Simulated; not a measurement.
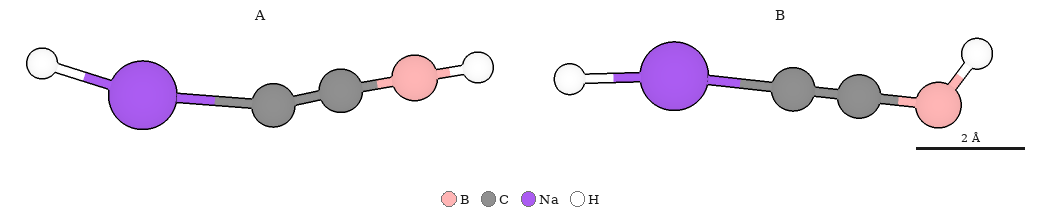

Two geometries of C2H2BNa, drawn at one scale. One is the start of a relaxation, the other its converged end. Style: ball-and-stick. Shown face on.

These are results of RKS PBE-D4/def2-SVP, not measurements. Settings: force threshold 0.03 eV/Å; at most 250 steps.

Question: Which of the two is the end point?

Answer: Structure A is the relaxed one. The B atom moves most after the best rigid fit: 0.51 Å. Largest moves by element: B 0.51 Å, H 0.47 Å, Na 0.42 Å, C 0.31 Å. Near-neighbour distances that change, for instance: C–Na 2.227 → 2.447 Å, B–C 1.485 → 1.396 Å, C–C 1.236 → 1.285 Å, H–Na 1.970 → 1.988 Å. Among the angles between lasting bonds that change: C–B–H 120.9° → 179.5°, C–C–Na 179.9° → 162.7°, C–Na–H 169.5° → 166.5°. Over 9 geometry steps the energy falls by 94.8 kJ/mol. The largest force component goes from 5.7 to 0.026 eV/Å.

The run behind this (6 atoms in its input) took 14 s of wall time on 2 threads of Arm Neoverse V2. The command was `dft run in.yaml --threads 2 --pin off --events-out ev --progress --plain --max-ram 4352MiB`. The host was shared, so the time is rough. The program was a development build.
